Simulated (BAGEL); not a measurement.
**One shape, several levels: C2H3F (SMILES C[C]F)**

We compute a comparison of 3 runs (UHF/STO-3G, UHF/3-21G, UHF/def2-SVP) of C2H3F. 

The calculation is run with BAGEL 1.2.2.

3 further runs of the same task are left out: 3 set aside as unsound or not needed.

### Step 1. The structure to begin with

C2H3F: 6 atoms, total charge 0, spin state triplet. As SMILES, `C[C]F`. Geometry: relaxed at GFN2-xTB.

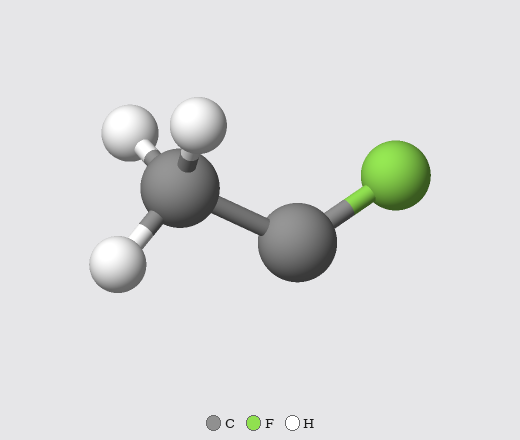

The structure, seen from a chosen angle (carbon grey, fluorine green, hydrogen white).

### Step 2. The energy at UHF/STO-3G (density fitting with qzvpp-jkfit) (run 1)

Input file input.json:

```json
{ "bagel": [

{
  "title": "molecule",
  "basis": "sto-3g",
  "df_basis": "qzvpp-jkfit",
  "angstrom": true,
  "geometry": [
    { "atom": "C", "xyz": [   -0.329570,    0.235100,   -0.209810 ] },
    { "atom": "C", "xyz": [    0.279200,   -0.894820,    0.477170 ] },
    { "atom": "F", "xyz": [    1.542650,   -0.935780,    0.909790 ] },
    { "atom": "H", "xyz": [   -1.370740,    0.003860,   -0.424550 ] },
    { "atom": "H", "xyz": [    0.177520,    0.448790,   -1.161080 ] },
    { "atom": "H", "xyz": [   -0.299060,    1.142850,    0.408490 ] }
  ]
},
{ "title": "uhf", "nopen": 2 },
{ "title": "print", "file": "orbitals.molden", "orbitals": true }

]}
```

The run is started by

```sh
$ BAGEL_NUM_THREADS=1 BAGEL input.json > input.out
```

The log of the run:

```text
* using 1 threads per process

  ===============================================================
  ===============================================================

  *** Geometry ***

  { "atom" : "C", "xyz" : [     -0.622797,      0.444275,     -0.396483 ] },
  { "atom" : "C", "xyz" : [      0.527612,     -1.690965,      0.901721 ] },
  { "atom" : "F", "xyz" : [      2.915186,     -1.768368,      1.719254 ] },
  { "atom" : "H", "xyz" : [     -2.590323,      0.007294,     -0.802283 ] },
  { "atom" : "H", "xyz" : [      0.335464,      0.848090,     -2.194123 ] },
  { "atom" : "H", "xyz" : [     -0.565141,      2.159674,      0.771934 ] },

  Number of auxiliary basis functions:      281

  Since a DF basis is specified, we compute 2- and 3-index integrals:
    o Being stored without compression. Storage requirement is 0.001 GB

  Number of basis functions:       18
  Number of electrons      :       24

    * METHOD: MOLECULE                             0.04

  *** Open-shell HF ***

  === Nuclear Repulsion ===
    64.9162276605

      * DIIS with orbital gradients will be used.

  === UHF iteration (sto-3g) ===
      0       -174.42362549          0.03565323           0.01
      1       -174.47626357          0.01222020           0.01
      2       -174.48535659          0.00594931           0.01
      3       -174.48799295          0.00262679           0.01
      4       -174.48890891          0.00050148           0.01
      5       -174.48899513          0.00012950           0.01
      6       -174.48900625          0.00006191           0.01
      7       -174.48900950          0.00003737           0.01
      8       -174.48901096          0.00001075           0.01
      9       -174.48901101          0.00000186           0.01
     10       -174.48901101          0.00000079           0.01
     11       -174.48901101          0.00000018           0.01
     12       -174.48901101          0.00000004           0.01
     13       -174.48901101          0.00000002           0.01
     14       -174.48901101          0.00000001           0.01
    * SCF iteration converged.

    * S^2 (UHF) is 2.0109

    * Permanent dipole moment:
           (    0.328914,    -0.161708,     0.176548) a.u.

    * METHOD: UHF                                  0.11

    * METHOD: PRINT                                0.00

  ===============================================================
```

Run time: 0.32 s. Hardware: 1 thread of Arm Neoverse V2, shared host.

### Step 3. A single-point energy at UHF/3-21G (density fitting with qzvpp-jkfit) (run 2)

Input file calc.json:

```json
{ "bagel": [

{
  "title": "molecule",
  "basis": "3-21g",
  "df_basis": "qzvpp-jkfit",
  "angstrom": true,
  "geometry": [
    { "atom": "C", "xyz": [      -0.329570,       0.235100,      -0.209810 ] },
    { "atom": "C", "xyz": [       0.279200,      -0.894820,       0.477170 ] },
    { "atom": "F", "xyz": [       1.542650,      -0.935780,       0.909790 ] },
    { "atom": "H", "xyz": [      -1.370740,       0.003860,      -0.424550 ] },
    { "atom": "H", "xyz": [       0.177520,       0.448790,      -1.161080 ] },
    { "atom": "H", "xyz": [      -0.299060,       1.142850,       0.408490 ] }
  ]
},

{
  "title": "uhf",
  "nopen": 2
},

{
  "title": "print",
  "file": "orbitals.molden",
  "orbitals": true
}

]}
```

The run is started by

```sh
$ BAGEL_NUM_THREADS=1 BAGEL calc.json > calc.out
```

The log of the run:

```text
* using 1 threads per process

  ===============================================================
  ===============================================================

  *** Geometry ***

  { "atom" : "C", "xyz" : [     -0.622797,      0.444275,     -0.396483 ] },
  { "atom" : "C", "xyz" : [      0.527612,     -1.690965,      0.901721 ] },
  { "atom" : "F", "xyz" : [      2.915186,     -1.768368,      1.719254 ] },
  { "atom" : "H", "xyz" : [     -2.590323,      0.007294,     -0.802283 ] },
  { "atom" : "H", "xyz" : [      0.335464,      0.848090,     -2.194123 ] },
  { "atom" : "H", "xyz" : [     -0.565141,      2.159674,      0.771934 ] },

  Number of auxiliary basis functions:      281

  Since a DF basis is specified, we compute 2- and 3-index integrals:
    o Being stored without compression. Storage requirement is 0.002 GB

  Number of basis functions:       33
  Number of electrons      :       24

    * METHOD: MOLECULE                             0.04

  *** Open-shell HF ***

  === Nuclear Repulsion ===
    64.9162276605

      * DIIS with orbital gradients will be used.

  === UHF iteration (3-21g) ===
      0       -175.75256131          0.05237839           0.01
      1       -175.82449941          0.02784594           0.01
      2       -175.84056034          0.01601072           0.01
      3       -175.84618915          0.00323375           0.01
      4       -175.84764046          0.00081356           0.01
      5       -175.84775975          0.00033588           0.01
      6       -175.84780156          0.00008021           0.01
      7       -175.84780667          0.00003250           0.01
      8       -175.84780803          0.00001293           0.01
      9       -175.84780827          0.00000573           0.01
     10       -175.84780832          0.00000243           0.01
     11       -175.84780833          0.00000103           0.01
     12       -175.84780833          0.00000046           0.01
     13       -175.84780833          0.00000024           0.01
     14       -175.84780833          0.00000014           0.01
     15       -175.84780833          0.00000008           0.01
     16       -175.84780833          0.00000003           0.01
     17       -175.84780833          0.00000002           0.01
     18       -175.84780833          0.00000001           0.01
    * SCF iteration converged.

    * S^2 (UHF) is 2.0112

    * Permanent dipole moment:
           (    0.625286,    -0.360950,     0.359465) a.u.

    * METHOD: UHF                                  0.23

    * METHOD: PRINT                                0.00

  ===============================================================
```

Wall time 0.42 s (1 thread of Arm Neoverse V2, shared host).

### Step 4. A single-point energy at UHF/def2-SVP (density fitting with qzvpp-jkfit) (run 3)

Edit input.json of step 2 so:

```diff
@@ -4,3 +4,3 @@
   "title": "molecule",
-  "basis": "sto-3g",
+  "basis": "svp",
   "df_basis": "qzvpp-jkfit",
```

The run is started by

```sh
$ BAGEL_NUM_THREADS=1 BAGEL input.json > input.out
```

The log of the run:

```text
* using 1 threads per process

  ===============================================================
  ===============================================================

  *** Geometry ***

  { "atom" : "C", "xyz" : [     -0.622797,      0.444275,     -0.396483 ] },
  { "atom" : "C", "xyz" : [      0.527612,     -1.690965,      0.901721 ] },
  { "atom" : "F", "xyz" : [      2.915186,     -1.768368,      1.719254 ] },
  { "atom" : "H", "xyz" : [     -2.590323,      0.007294,     -0.802283 ] },
  { "atom" : "H", "xyz" : [      0.335464,      0.848090,     -2.194123 ] },
  { "atom" : "H", "xyz" : [     -0.565141,      2.159674,      0.771934 ] },

  Number of auxiliary basis functions:      281

  Since a DF basis is specified, we compute 2- and 3-index integrals:
    o Being stored without compression. Storage requirement is 0.007 GB

  Number of basis functions:       57
  Number of electrons      :       24

    * METHOD: MOLECULE                             0.06

  *** Open-shell HF ***

  === Nuclear Repulsion ===
    64.9162276605

      * DIIS with orbital gradients will be used.

  === UHF iteration (svp) ===
      0       -176.53838643          0.03710879           0.02
      1       -176.63941802          0.02040755           0.02
      2       -176.66269766          0.01187849           0.02
      3       -176.67249040          0.00234246           0.02
      4       -176.67402851          0.00082332           0.02
      5       -176.67425175          0.00031175           0.02
      6       -176.67432444          0.00006679           0.02
      7       -176.67433037          0.00002284           0.02
      8       -176.67433153          0.00000743           0.02
      9       -176.67433169          0.00000369           0.02
     10       -176.67433174          0.00000155           0.02
     11       -176.67433175          0.00000058           0.02
     12       -176.67433176          0.00000025           0.02
     13       -176.67433176          0.00000014           0.02
     14       -176.67433176          0.00000007           0.02
     15       -176.67433176          0.00000004           0.02
     16       -176.67433176          0.00000002           0.02
     17       -176.67433176          0.00000001           0.02
    * SCF iteration converged.

    * S^2 (UHF) is 2.0116

    * Permanent dipole moment:
           (    0.584296,    -0.352366,     0.342724) a.u.

    * METHOD: UHF                                  0.45

    * METHOD: PRINT                                0.01

  ===============================================================
```

It took 0.68 s on 1 thread of Arm Neoverse V2, shared host.

### Step 5. All runs side by side

```csv
run,level,energy (Eh),dipole moment (D),⟨S²⟩,wall time
1,UHF/STO-3G (density fitting with qzvpp-jkfit),-174.489011,1.03,2.011,0.32 s
2,UHF/3-21G (density fitting with qzvpp-jkfit),-175.847808,2.05,2.011,0.42 s
3,UHF/def2-SVP (density fitting with qzvpp-jkfit),-176.674332,1.94,2.012,0.68 s
```

### Step 6. What came out

| quantity | value |
| --- | --- |
| run 3: total energy | -176.67433 Eh |
| run 3: dipole moment | 1.94 D |
| run 3: ⟨S²⟩ | 2.012 |

What this shows: The dipole moment (its size) runs from 1.03 D (UHF/STO-3G) to 2.05 D (UHF/3-21G). In run 1 the basis is minimal, so the values are rough. All runs together took 1.4 s, the longest 0.68 s.
